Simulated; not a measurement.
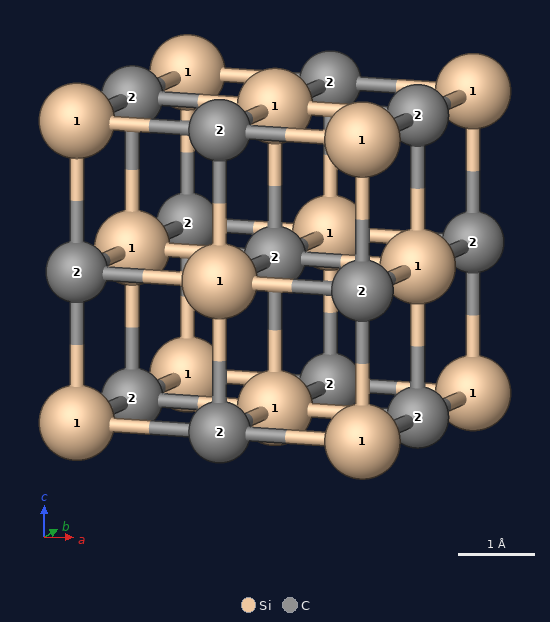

**Figure 1.** The structure as given in the input (ball-and-stick view of the cell 4 times as large as that of the calculation, set on its symmetry axes, seen slightly off an axis; atoms are numbered from 1 in the order of the input). Near neighbours in the crystal (not all of them lie inside the picture): Si has 6 C at 2.03 Å; C has 6 Si at 2.03 Å.

# Run report: SiC, single-point calculation

The run: single-point calculation of SiC (Fm-3m, 2 atoms in the cell). Method and program: DFT, PBE, PAW with the program's default frozen-core files, scalar-relativistic, no spin polarisation.

It belongs to a series of runs on one base structure; here: volume scaled by 1, to set the pressure. Figures and captions count atoms from 1; the log counts them from 0 in places.

### Input
```yaml
crystal:
  lattice:
    - [0.0, 2.0290302627, 2.0290302627]
    - [2.0290302627, 0.0, 2.0290302627]
    - [2.0290302627, 2.0290302627, 0.0]
  atoms:
    - { symbol: Si, position: [0.0, 0.0, 0.0] }
    - { symbol: C, position: [0.5, 0.5, 0.5] }
kpoints:
  mp_grid: { grid: [15, 15, 15] }
scf:
  occupations: { method: fermi_dirac, width: 0.08 }
hamiltonian:
  xc: pbe
  pseudopotentials: { kind: paw }
output:
  forces: true
  stress: true
  eigenvalues: true
```

Hardware: 1 thread of Intel Xeon (Sapphire Rapids), 64 GiB of memory available, shared host.

Run as:
```bash
dft run input.yaml --threads 1 --pin off --max-ram 3584MiB --backend cpu --events-out ev --progress --plain --runs-dir out
```

### Log
```
Engine: dft, x86_64-unknown-linux-gnu
Pseudopotentials: kind: paw
Pseudopotential: Si, paw, valence charge 4, recommended cutoff 420 eV (normal), Si.paw
Pseudopotential: C, paw, valence charge 4, recommended cutoff 420 eV (normal), C.paw
Functional definition: PBE
  parameter kappa = 0.804
  parameter beta = 0.06672455060314922
  exchange = pbe_x(kappa = kappa, mu = beta*pi^2/3)
  correlation = pbe_c(beta = beta)
Crystal: 2 atoms, lattice volume = 16.707 Å³
Basis set: ecut = 420 eV, 331 PW (Γ), exchange–correlation on 40×40×40 points (8 copies of the dense FFT grid, shifted against one another)
Bands: 8, of which v1, the nominal top of the filled ones, is band 4 counted from 1 (3 counted from 0)
Symmetry: 48 space group operations
Space group: Fm-3m (ITA 225), of the structure as read, at distance tolerance 2.6e-5 Å
k-points: 120 of 3375
Non-local potential: Si, projectors of the file, l = 0: 2, l = 1: 2, l = 2: 2
Non-local potential: C, projectors of the file, l = 0: 2, l = 1: 2, l = 2: 1
PAW form: soft (Blöchl's): semilocal exchange-correlation on the pseudo side does not see the compensation charge
PAW one-centre angular grid: Si, 110 points (default); XC on 64 Gauss nodes
PAW one-centre angular grid: C, 110 points (default); XC on 64 Gauss nodes
Initial density: superposition of atomic densities (neutral atoms: chi_scale 0, normalization atom), corrected by the library's trained network
Initial wavefunctions: pseudopotential atomic-orbital guess
Functional: x = pbe(κ = 0.804, μ = 0.2195149727645171), c = pbe(β = 0.06672455060314922)
SCF iter   1: F=—  HF=-885.691149 eV  |F-HF|=—  |Δ(HF+E_count)|=         —  Δρ=6.00e-3  dr2=6.48e-3  ethr=1.77e-3  ⟨swp⟩=5.3  Hψ=7296  notcnv=0
preconditioner: auto → none  [metal: Δε(μ)=0.067 eV  Ē_g=14.979 eV  σ=0.080 eV  W_gap=0.20  n_scr=0 (ndim 8)  ℏωp=25.7 eV  f_vac=0.000  D(μ)=0.25/eV (n_scr^D=0)]
SCF iter   2: F=—  HF=-885.689271 eV  |F-HF|=—  |Δ(HF+E_count)|=   1.88e-3  Δρ=1.57e-3  dr2=2.65e-4  ethr=8.10e-5  ⟨swp⟩=1.7  Hψ=2107  notcnv=0
SCF iter   3: F=—  HF=-885.689269 eV  |F-HF|=—  |Δ(HF+E_count)|=   1.95e-6  Δρ=6.00e-4  dr2=1.59e-5  ethr=3.32e-6  ⟨swp⟩=2.5  Hψ=1433  notcnv=0
SCF iter   4: F=—  HF=-885.689306 eV  |F-HF|=—  |Δ(HF+E_count)|=   3.75e-5  Δρ=3.05e-5  dr2=1.27e-7  ethr=1.99e-7  ⟨swp⟩=2.6  Hψ=1430  notcnv=0
iter 5 did not close the SCF: its close was put off for the readings that it lacked (scf_convergence_deferred on its scf_iter line)
SCF iter   5: F=-885.689306 eV  HF=-885.689306 eV  |F-HF|=3.59e-9  |Δ(HF+E_count)|=   3.50e-8  Δρ=5.98e-6  dr2=5.87e-9  ethr=1.59e-9  ⟨swp⟩=2.3  Hψ=1382  notcnv=0
SCF iter   6: F=-885.689306 eV  HF=-885.689306 eV  |F-HF|=2.52e-11  |Δ(HF+E_count)|=  9.46e-10  Δρ=8.63e-7  dr2=8.59e-11  ethr=7.34e-11  ⟨swp⟩=1.4  Hψ=2973  notcnv=0
SCF 1 converged in 6 iterations: F = -885.689306 eV  dr2 = 8.59e-11
  greatest PAW one-centre occupation: 0.645 electrons in one spin orbital (limit 2), on the C atom at site 1 (counted from 0), in its partial waves of l = 0
```

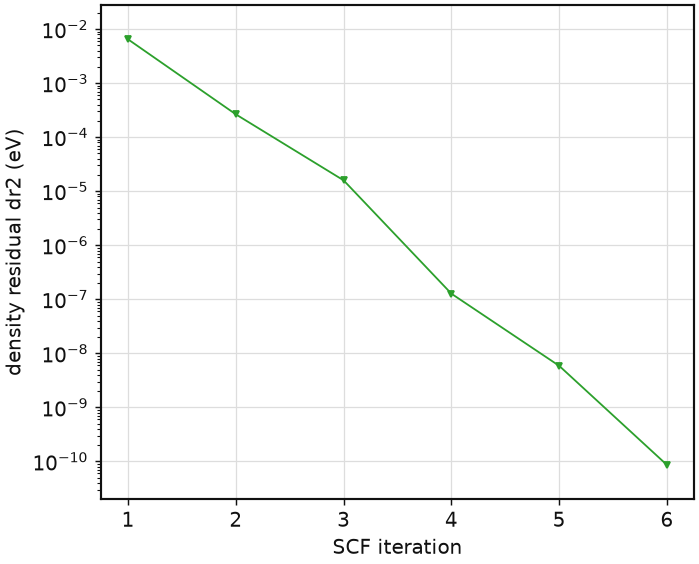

**Figure 2.** Convergence of the self-consistent field: density residual dr2 against the SCF iteration. The residual falls at every step.

```
SCF converged after 6 iterations
Free energy (F): -885.689306 eV
Harris-Foulkes:  -885.689306 eV  (|F-HF|=2.52e-11)
Internal energy: -885.683601 eV  (E = F + TS)
E sigma→0 (E₀):  -885.686454 eV
Entropy (-TS):   -0.005705 eV (-2.853 meV/atom)
Fermi energy:    13.961434 eV
--- Per-component energies (eV) ---
  E_band       = 54.340585
  E_kinetic    = 139.111047
  E_local      = -53.500960  (includes V_loc(G=0)·N_el)
  E_nonlocal   = 49.605726
  E_hartree    = 19.452598
  E_xc         = -106.458472
  E_vxc        = -110.854702  (∫ρ·V_xc dr)
  E_paw        = -611.721303  (= ΣΔE_a)
  E_vpaw       = -8.925668  (= ΣTr[D̂ρ^β])
  E_aug_tail   = 0.000012  (compensation charges beyond the density's cutoff)
  E_ewald      = -322.172250
  E_smearing   = -0.005705  (= −TS)
  E_closure    = 0.000000  (closes the sum)
  Σ components = -885.689306   (vs F -885.689306, Δ=0.00e0)
--- Forces (eV/Å), atoms counted from 1 ---
  atom   1  Si    -0.00000000     0.00000000     0.00000000
  atom   2  C      0.00000000    -0.00000000     0.00000000
  max |Σ_I F_I| component: 2.89e-30 eV/Å
--- Stress (GPa, compression-positive) ---
       -0.183881      -0.000000      -0.000000
        0.000000      -0.183881       0.000000
        0.000000      -0.000000      -0.183881
  P = ⅓ Tr σ = -0.1839 GPa (-1.839 kbar)
--- Band table (eV; the first three rows and the last of 120) ---
  k-point 0: bands = ["-4.3840", "13.9966", "13.9966", "13.9966", "21.3384", "22.9258", "22.9258", "22.9258"]
  k-point 1: bands = ["-4.2763", "13.3910", "13.9297", "13.9297", "21.5326", "22.7829", "23.1088", "23.1088"]
  k-point 2: bands = ["-3.9542", "11.9055", "13.7558", "13.7558", "21.3826", "23.1460", "23.1460", "23.1775"]
  k-point 119: bands = ["3.0680", "5.9411", "5.9742", "7.5090", "18.3855", "21.8720", "23.3604", "24.4480"]
```

### Key numbers

```tsv
quantity	value
outcome	converged
space group (tolerance 0.01 Å)	Fm-3m (225)
electrons treated	8
free energy	−885.6893 eV
Fermi energy	13.961 eV
pressure	−0.18 GPa
largest force (length of the vector)	under 0.001 eV/Å
wall time	0.95 s
peak memory	0.33 GiB
```
